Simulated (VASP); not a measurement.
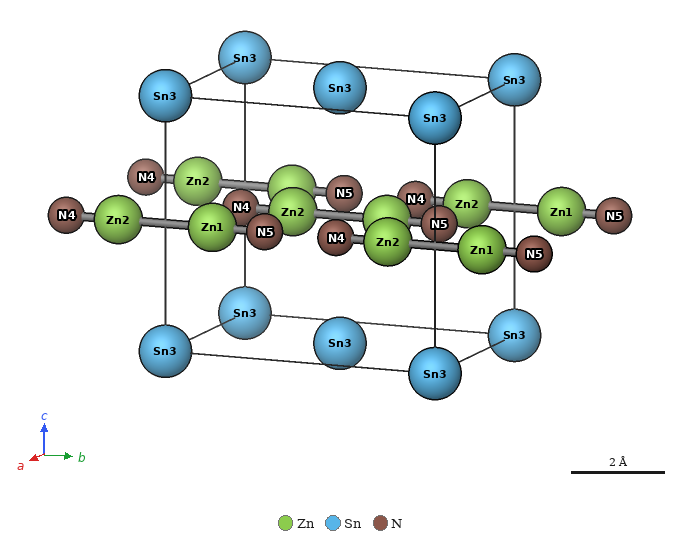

*The input geometry (ball-and-stick view of the cell 2 times as large as that of the calculation, set on its symmetry axes, seen slightly off an axis; atoms are numbered from 1 in the order of the input).*

Geometry relaxation of Zn2SnN2 (part 1 of 5)

Zn2SnN2 (Cmmm, 5 atoms in the cell), computed with Kohn-Sham DFT of a periodic cell, PBE, VASP PAW PBE potentials, recommended (VASP 6.6.1).

The structure was built on a prototype by a generator; it need not be a known phase. The run did not end well.

**INCAR**
```
SYSTEM = Zn2SnN2
ALGO = Fast
EDIFF = 1E-4
EDIFFG = -0.08
ENCUT = 520
GGA = PE
IBRION = 2
ISIF = 3
ISMEAR = 0
LASPH = .TRUE.
LCHARG = .FALSE.
LREAL = .FALSE.
LWAVE = .FALSE.
NELM = 60
NSW = 24
PREC = Normal
SIGMA = 0.15
```

**KPOINTS**
```
k-points
0
G
  4 4 3
  0 0 0
```

**POSCAR**
```
Zn2SnN2
1.0
    2.2405334800     -3.1555453600      0.0000000000
    2.2405334800      3.1555453600      0.0000000000
    0.0000000000      0.0000000000      5.6382599600
Zn Sn N
2 1 2
Direct
    0.8254085100      0.1745914900      0.5000000000
    0.1745914900      0.8254085100      0.5000000000
    0.0000000000      0.0000000000      0.0000000000
    0.3678294200      0.6321705800      0.5000000000
    0.6321705800      0.3678294200      0.5000000000
```

Hardware: 1 thread of Intel Xeon (Granite Rapids), 64 GiB of memory available, shared host.

Run as:
```bash
cat potpaw_PBE.64/Zn/POTCAR potpaw_PBE.64/Sn_d/POTCAR potpaw_PBE.64/N/POTCAR > POTCAR
mpirun -np 1 vasp_std > vasp.out
```

**OSZICAR**
```
N       E                     dE             d eps       ncg     rms          rms(c)
DAV:   1     0.469851280057E+03    0.46985E+03   -0.24169E+04   784   0.251E+03
DAV:   2     0.726277083215E+02   -0.39722E+03   -0.38315E+03   816   0.542E+02
DAV:   3     0.513728253642E+01   -0.67490E+02   -0.64110E+02   912   0.207E+02
DAV:   4     0.652408658639E+00   -0.44849E+01   -0.43955E+01   920   0.546E+01
DAV:   5     0.520009242040E+00   -0.13240E+00   -0.13172E+00   844   0.963E+00    0.591E+01
RMM:   6     0.597883423901E+01    0.54588E+01   -0.21924E+01   876   0.283E+01    0.192E+01
RMM:   7     0.653689113841E+01    0.55806E+00   -0.46719E+00   828   0.182E+01    0.263E+01
RMM:   8     0.767232281534E+01    0.11354E+01   -0.21387E+00   900   0.133E+01    0.161E+00
RMM:   9     0.767250309447E+01    0.18028E-03   -0.55964E-01   883   0.500E+00    0.123E+00
RMM:  10     0.767742453106E+01    0.49214E-02   -0.94289E-02   957   0.223E+00    0.432E-01
RMM:  11     0.767532214778E+01   -0.21024E-02   -0.42684E-02   881   0.111E+00    0.449E-01
RMM:  12     0.767404761548E+01   -0.12745E-02   -0.17307E-02   844   0.660E-01    0.255E-01
RMM:  13     0.767327211102E+01   -0.77550E-03   -0.97798E-03   793   0.322E-01    0.114E-01
RMM:  14     0.767282717414E+01   -0.44494E-03   -0.46161E-03   644   0.221E-01    0.424E-02
RMM:  15     0.767250809903E+01   -0.31908E-03   -0.37603E-03   565   0.161E-01    0.494E-02
RMM:  16     0.767234945960E+01   -0.15864E-03   -0.17475E-03   491   0.976E-02    0.202E-02
RMM:  17     0.767220727964E+01   -0.14218E-03   -0.15452E-03   461   0.667E-02    0.322E-02
RMM:  18     0.767214210995E+01   -0.65170E-04   -0.75417E-04   458   0.673E-02
   1 F= 0.76721421E+01 E0= 0.76905539E+01  d E =0.767214E+01
       N       E                     dE             d eps       ncg     rms          rms(c)
DAV:   1    -0.745046414037E+03   -0.75272E+03   -0.12070E+04   888   0.107E+03    0.143E+02
RMM:   2     0.118124783797E+03    0.86317E+03   -0.59235E+02  1235   0.445E+02    0.752E+01
RMM:   3     0.388140958036E+03    0.27002E+03   -0.11606E+03  1261   0.313E+02    0.195E+01
RMM:   4     0.341042044198E+03   -0.47099E+02   -0.58450E+02  1300   0.157E+02    0.166E+01
RMM:   5     0.321267853644E+03   -0.19774E+02   -0.26494E+02  1326   0.873E+01    0.177E+01
RMM:   6     0.308647536153E+03   -0.12620E+02   -0.14514E+02  1382   0.609E+01    0.229E+01
RMM:   7     0.301135549193E+03   -0.75120E+01   -0.77643E+01  1409   0.460E+01    0.366E+01
RMM:   8     0.305735138374E+03    0.45996E+01   -0.59994E+01  1234   0.433E+01    0.108E+01
RMM:   9     0.291434610640E+03   -0.14301E+02   -0.92726E+01  1196   0.522E+01    0.310E+01
RMM:  10     0.297213968825E+03    0.57794E+01   -0.10587E+02  1303   0.512E+01    0.258E+01
RMM:  11     0.294684185146E+03   -0.25298E+01   -0.29169E+01  1361   0.308E+01    0.321E+01
RMM:  12     0.289403277137E+03   -0.52809E+01   -0.33132E+01  1322   0.264E+01    0.426E+01
RMM:  13     0.284962697551E+03   -0.44406E+01   -0.24629E+01  1375   0.246E+01    0.502E+01
RMM:  14     0.289230952844E+03    0.42683E+01   -0.78696E+00  1238   0.192E+01    0.422E+01
RMM:  15     0.292897294206E+03    0.36663E+01   -0.90467E+00  1274   0.179E+01    0.316E+01
RMM:  16     0.291887075758E+03   -0.10102E+01   -0.43935E+00  1322   0.139E+01    0.327E+01
RMM:  17     0.291945745862E+03    0.58670E-01   -0.46229E+00  1406   0.122E+01    0.308E+01
RMM:  18     0.291598988938E+03   -0.34676E+00   -0.59905E+00  1287   0.114E+01    0.323E+01
RMM:  19     0.292747797275E+03    0.11488E+01   -0.67167E+00  1254   0.114E+01    0.287E+01
RMM:  20     0.292154778095E+03   -0.59302E+00   -0.39908E+00  1389   0.992E+00    0.284E+01
RMM:  21     0.292063494205E+03   -0.91284E-01   -0.70692E+00  1341   0.917E+00    0.280E+01
RMM:  22     0.291458973694E+03   -0.60452E+00   -0.61392E+00  1379   0.861E+00    0.287E+01
RMM:  23     0.290665241273E+03   -0.79373E+00   -0.74563E+00  1390   0.822E+00    0.287E+01
RMM:  24     0.290132616595E+03   -0.53262E+00   -0.60122E+00  1333   0.785E+00    0.286E+01
RMM:  25     0.289667271322E+03   -0.46535E+00   -0.43507E+00  1293   0.736E+00    0.286E+01
RMM:  26     0.289422663449E+03   -0.24461E+00   -0.21706E+00  1263   0.680E+00    0.287E+01
RMM:  27     0.289347315751E+03   -0.75348E-01   -0.32392E+00  1287   0.660E+00    0.288E+01
RMM:  28     0.289759274925E+03    0.41196E+00   -0.41908E+00  1317   0.669E+00    0.284E+01
RMM:  29     0.289675916973E+03   -0.83358E-01   -0.32599E+00  1388   0.629E+00    0.282E+01
RMM:  30     0.289660621325E+03   -0.15296E-01   -0.24272E+00  1385   0.604E+00    0.272E+01
RMM:  31     0.289472107078E+03   -0.18851E+00   -0.15490E+00  1307   0.568E+00    0.274E+01
RMM:  32     0.290181719868E+03    0.70961E+00   -0.42334E+00  1390   0.659E+00    0.244E+01
RMM:  33     0.290942700015E+03    0.76098E+00   -0.37980E+00  1433   0.742E+00    0.194E+01
RMM:  34     0.291107097765E+03    0.16440E+00   -0.35650E+00  1420   0.671E+00    0.160E+01
RMM:  35     0.291218789451E+03    0.11169E+00   -0.35445E+00  1435   0.669E+00    0.123E+01
RMM:  36     0.291097250437E+03   -0.12154E+00   -0.20235E+00  1391   0.606E+00    0.108E+01
RMM:  37     0.290908056113E+03   -0.18919E+00   -0.19052E+00  1300   0.551E+00    0.106E+01
RMM:  38     0.290935888456E+03    0.27832E-01   -0.21096E+00  1387   0.581E+00    0.813E+00
RMM:  39     0.290833731504E+03   -0.10216E+00   -0.10094E+00  1331   0.524E+00    0.780E+00
RMM:  40     0.290643645957E+03   -0.19009E+00   -0.11160E+00  1294   0.500E+00    0.720E+00
RMM:  41     0.290543921730E+03   -0.99724E-01   -0.11669E+00  1360   0.496E+00    0.627E+00
RMM:  42     0.290468249853E+03   -0.75672E-01   -0.10656E+00  1354   0.486E+00    0.547E+00
RMM:  43     0.290371926994E+03   -0.96323E-01   -0.95684E-01  1259   0.464E+00    0.560E+00
RMM:  44     0.290311143828E+03   -0.60783E-01   -0.15300E+00  1380   0.488E+00    0.507E+00
RMM:  45     0.290225890093E+03   -0.85254E-01   -0.78270E-01  1232   0.460E+00    0.526E+00
RMM:  46     0.290146312693E+03   -0.79577E-01   -0.74612E-01  1229   0.444E+00    0.540E+00
RMM:  47     0.290018351359E+03   -0.12796E+00   -0.43471E-01  1376   0.449E+00    0.608E+00
RMM:  48     0.289903472429E+03   -0.11488E+00   -0.90853E-01  1232   0.423E+00    0.602E+00
RMM:  49     0.289832404932E+03   -0.71067E-01   -0.72741E-01  1168   0.410E+00    0.615E+00
RMM:  50     0.289758340958E+03   -0.74064E-01   -0.69889E-01  1171   0.406E+00    0.622E+00
RMM:  51     0.289688097170E+03   -0.70244E-01   -0.70794E-01  1159   0.398E+00    0.626E+00
RMM:  52     0.289620683853E+03   -0.67413E-01   -0.18334E+00  1434   0.476E+00    0.535E+00
RMM:  53     0.289569864194E+03   -0.50820E-01   -0.65344E-01  1283   0.419E+00    0.546E+00
RMM:  54     0.289402137320E+03   -0.16773E+00   -0.15590E+00  1249   0.401E+00    0.562E+00
RMM:  55     0.289298937761E+03   -0.10320E+00   -0.86174E-01  1187   0.389E+00    0.575E+00
RMM:  56     0.289117692479E+03   -0.18125E+00   -0.15565E+00  1214   0.383E+00    0.589E+00
RMM:  57     0.288941096102E+03   -0.17660E+00   -0.65811E-01  1324   0.388E+00    0.613E+00
RMM:  58     0.288798826564E+03   -0.14227E+00   -0.13569E+00  1197   0.372E+00    0.618E+00
RMM:  59     0.288816879691E+03    0.18053E-01    0.10489E-01  1306   0.368E+00    0.610E+00
RMM:  60     0.288668171451E+03   -0.14871E+00   -0.14305E+00  1276   0.360E+00
   2 F= 0.28866817E+03 E0= 0.28869110E+03  d E =0.280996E+03
       N       E                     dE             d eps       ncg     rms          rms(c)
DAV:   1    -0.695061607220E+02   -0.35832E+03   -0.78082E+03  1052   0.911E+02    0.902E+01
RMM:   2     0.296923192158E+02    0.99198E+02   -0.73454E+02  1016   0.182E+02    0.510E+01
RMM:   3     0.263426875679E+02   -0.33496E+01   -0.20397E+02   924   0.972E+01    0.438E+01
RMM:   4     0.258849774511E+02   -0.45771E+00   -0.66182E+01   954   0.588E+01    0.158E+01
RMM:   5     0.240885632346E+02   -0.17964E+01   -0.36560E+01   992   0.320E+01    0.661E+00
RMM:   6     0.226052739027E+02   -0.14833E+01   -0.25485E+01  1011   0.191E+01    0.336E+00
RMM:   7     0.215482719279E+02   -0.10570E+01   -0.13182E+01  1040   0.110E+01    0.252E+00
RMM:   8     0.212693986689E+02   -0.27887E+00   -0.57918E+00   958   0.922E+00    0.118E+00
RMM:   9     0.209163158367E+02   -0.35308E+00   -0.36960E+00  1004   0.583E+00    0.701E-01
RMM:  10     0.207982218173E+02   -0.11809E+00   -0.13686E+00   984   0.509E+00    0.405E-01
RMM:  11     0.207103891442E+02   -0.87833E-01   -0.66102E-01  1064   0.364E+00    0.263E-01
RMM:  12     0.203613074716E+02   -0.34908E+00   -0.17161E+00  1040   0.336E+00    0.524E-01
RMM:  13     0.198672741977E+02   -0.49403E+00   -0.44144E+00   979   0.327E+00    0.628E-01
RMM:  14     0.194664307887E+02   -0.40084E+00   -0.35961E+00   841   0.299E+00    0.702E-01
RMM:  15     0.191433073166E+02   -0.32312E+00   -0.29496E+00   920   0.287E+00    0.796E-01
RMM:  16     0.189798766178E+02   -0.16343E+00   -0.13655E+00  1089   0.276E+00    0.100E+00
RMM:  17     0.187962795163E+02   -0.18360E+00   -0.90605E-01  1073   0.260E+00    0.130E+00
RMM:  18     0.187773824005E+02   -0.18897E-01   -0.24158E-01   910   0.264E+00    0.130E+00
RMM:  19     0.186270359618E+02   -0.15035E+00   -0.14288E+00  1048   0.252E+00    0.128E+00
RMM:  20     0.185598370883E+02   -0.67199E-01   -0.84965E-01  1185   0.254E+00    0.117E+00
RMM:  21     0.184662073164E+02   -0.93630E-01   -0.69005E-01  1092   0.239E+00    0.130E+00
RMM:  22     0.184077788868E+02   -0.58428E-01   -0.55833E-01   970   0.219E+00    0.137E+00
RMM:  23     0.183720844425E+02   -0.35694E-01   -0.59981E-01  1011   0.212E+00    0.126E+00
RMM:  24     0.183187413225E+02   -0.53343E-01   -0.47794E-01   954   0.200E+00    0.133E+00
RMM:  25     0.182642151664E+02   -0.54526E-01   -0.52569E-01   784   0.185E+00    0.136E+00
RMM:  26     0.182222890879E+02   -0.41926E-01   -0.47531E-01   809   0.179E+00    0.136E+00
RMM:  27     0.181739585499E+02   -0.48331E-01   -0.48655E-01   677   0.171E+00    0.138E+00
RMM:  28     0.181294828559E+02   -0.44476E-01   -0.43562E-01   682   0.167E+00    0.142E+00
RMM:  29     0.180842191305E+02   -0.45264E-01   -0.44802E-01   624   0.161E+00    0.145E+00
RMM:  30     0.180440225458E+02   -0.40197E-01   -0.40782E-01   657   0.157E+00    0.149E+00
RMM:  31     0.180024875279E+02   -0.41535E-01   -0.40444E-01   580   0.153E+00    0.152E+00
RMM:  32     0.179605792264E+02   -0.41908E-01   -0.36346E-01   741   0.151E+00    0.157E+00
RMM:  33     0.179108931926E+02   -0.49686E-01   -0.32220E-01   825   0.154E+00    0.164E+00
RMM:  34     0.178897363692E+02   -0.21157E-01   -0.30285E-01   896   0.151E+00    0.167E+00
RMM:  35     0.178987157450E+02    0.89794E-02   -0.38501E-01  1054   0.158E+00    0.159E+00
RMM:  36     0.178817201301E+02   -0.16996E-01   -0.22383E-01   868   0.142E+00    0.159E+00
RMM:  37     0.178755254577E+02   -0.61947E-02   -0.26152E-01  1000   0.144E+00    0.156E+00
RMM:  38     0.178593649215E+02   -0.16161E-01   -0.18505E-01   860   0.135E+00    0.156E+00
RMM:  39     0.178532190223E+02   -0.61459E-02   -0.20851E-01  1098   0.147E+00    0.154E+00
RMM:  40     0.178568542366E+02    0.36352E-02   -0.18813E-01  1141   0.149E+00    0.154E+00
RMM:  41     0.178285213467E+02   -0.28333E-01   -0.18135E-01   983   0.131E+00    0.159E+00
RMM:  42     0.177946987718E+02   -0.33823E-01   -0.18723E-01   812   0.122E+00    0.160E+00
RMM:  43     0.177463993643E+02   -0.48299E-01   -0.34602E-01   705   0.120E+00    0.163E+00
RMM:  44     0.176623956290E+02   -0.84004E-01   -0.71476E-01   667   0.125E+00    0.166E+00
RMM:  45     0.175538380735E+02   -0.10856E+00   -0.93120E-01   700   0.124E+00    0.168E+00
RMM:  46     0.174727526728E+02   -0.81085E-01   -0.72064E-01   618   0.117E+00    0.170E+00
RMM:  47     0.174339018489E+02   -0.38851E-01   -0.42272E-01  1026   0.123E+00    0.172E+00
RMM:  48     0.174117283781E+02   -0.22173E-01   -0.21805E-01   801   0.110E+00    0.175E+00
RMM:  49     0.173972493873E+02   -0.14479E-01   -0.14678E-01   692   0.103E+00    0.176E+00
RMM:  50     0.173807657030E+02   -0.16484E-01   -0.10625E-01   989   0.113E+00    0.183E+00
RMM:  51     0.173565745651E+02   -0.24191E-01   -0.10762E-01  1050   0.115E+00    0.190E+00
RMM:  52     0.173576407327E+02    0.10662E-02   -0.66587E-02   863   0.103E+00    0.189E+00
RMM:  53     0.173658879320E+02    0.82472E-02   -0.73562E-02   870   0.101E+00    0.185E+00
RMM:  54     0.173676581629E+02    0.17702E-02   -0.55065E-02   746   0.938E-01    0.185E+00
RMM:  55     0.173654175082E+02   -0.22407E-02   -0.52492E-02   683   0.907E-01    0.185E+00
RMM:  56     0.173604597491E+02   -0.49578E-02   -0.48693E-02   766   0.918E-01    0.184E+00
RMM:  57     0.173817760412E+02    0.21316E-01   -0.46167E-02   919   0.987E-01    0.178E+00
RMM:  58     0.173915031419E+02    0.97271E-02   -0.50225E-02   962   0.963E-01    0.173E+00
RMM:  59     0.173897756015E+02   -0.17275E-02   -0.33249E-02   750   0.869E-01    0.172E+00
RMM:  60     0.173858458511E+02   -0.39298E-02   -0.29434E-02   732   0.843E-01
   3 F= 0.17385846E+02 E0= 0.17391092E+02  d E =0.971370E+01
       N       E                     dE             d eps       ncg     rms          rms(c)
DAV:   1     0.433022212571E+02    0.25912E+02   -0.10599E+03   860   0.245E+02    0.277E+01
RMM:   2     0.372473054548E+02   -0.60549E+01   -0.10415E+02   847   0.641E+01    0.304E+01
RMM:   3     0.365308831916E+02   -0.71642E+00   -0.15583E+01   894   0.250E+01    0.235E+01
RMM:   4     0.359810336663E+02   -0.54985E+00   -0.13352E+01   919   0.206E+01    0.771E+00
RMM:   5     0.373502556901E+02    0.13692E+01   -0.19363E+00   859   0.863E+00    0.293E+00
RMM:   6     0.373784251460E+02    0.28169E-01   -0.89772E-01   893   0.536E+00    0.220E+00
RMM:   7     0.373345930820E+02   -0.43832E-01   -0.12206E+00   986   0.438E+00    0.126E+00
RMM:   8     0.373331488182E+02   -0.14443E-02   -0.38797E-01   909   0.196E+00    0.510E-01
RMM:   9     0.372991516932E+02   -0.33997E-01   -0.35196E-01   886   0.118E+00    0.327E-01
RMM:  10     0.372650084559E+02   -0.34143E-01   -0.34125E-01   889   0.114E+00    0.103E-01
RMM:  11     0.372429548907E+02   -0.22054E-01   -0.21228E-01   826   0.632E-01    0.147E-01
RMM:  12     0.372177439391E+02   -0.25211E-01   -0.25119E-01   687   0.491E-01    0.113E-01
RMM:  13     0.372043534144E+02   -0.13391E-01   -0.13223E-01   723   0.423E-01    0.367E-02
RMM:  14     0.371860589773E+02   -0.18294E-01   -0.18096E-01   595   0.370E-01    0.908E-02
RMM:  15     0.371776545348E+02   -0.84044E-02   -0.83535E-02   586   0.299E-01    0.479E-02
RMM:  16     0.371645073406E+02   -0.13147E-01   -0.13115E-01   643   0.283E-01    0.112E-02
RMM:  17     0.371580293980E+02   -0.64779E-02   -0.64058E-02   390   0.233E-01    0.225E-02
RMM:  18     0.371499221792E+02   -0.81072E-02   -0.80618E-02   293   0.212E-01    0.442E-02
RMM:  19     0.371446681328E+02   -0.52540E-02   -0.52063E-02   334   0.199E-01    0.608E-02
RMM:  20     0.371372815533E+02   -0.73866E-02   -0.73552E-02   276   0.187E-01    0.764E-02
RMM:  21     0.371328786945E+02   -0.44029E-02   -0.43621E-02   270   0.176E-01    0.828E-02
RMM:  22     0.371215864324E+02   -0.11292E-01   -0.11236E-01   286   0.169E-01    0.111E-01
RMM:  23     0.371177574002E+02   -0.38290E-02   -0.36875E-02   275   0.157E-01    0.119E-01
RMM:  24     0.371137522916E+02   -0.40051E-02   -0.39371E-02   275   0.150E-01    0.129E-01
RMM:  25     0.371101372094E+02   -0.36151E-02   -0.35528E-02   250   0.141E-01    0.133E-01
RMM:  26     0.371072229333E+02   -0.29143E-02   -0.28603E-02   263   0.136E-01    0.140E-01
RMM:  27     0.371045491858E+02   -0.26737E-02   -0.26628E-02   235   0.129E-01    0.144E-01
RMM:  28     0.371013608646E+02   -0.31883E-02   -0.31588E-02   227   0.126E-01    0.153E-01
RMM:  29     0.370990505391E+02   -0.23103E-02   -0.22952E-02   232   0.123E-01    0.159E-01
RMM:  30     0.370955754373E+02   -0.34751E-02   -0.34485E-02   214   0.114E-01    0.169E-01
```

Time and hardware: the PBE cell relaxation behind this (5 atoms in its input) lasted 3 min of wall time on one MPI rank of Intel Xeon 6975P-C (Granite Rapids). The machine was shared with other jobs, which can slow a run.
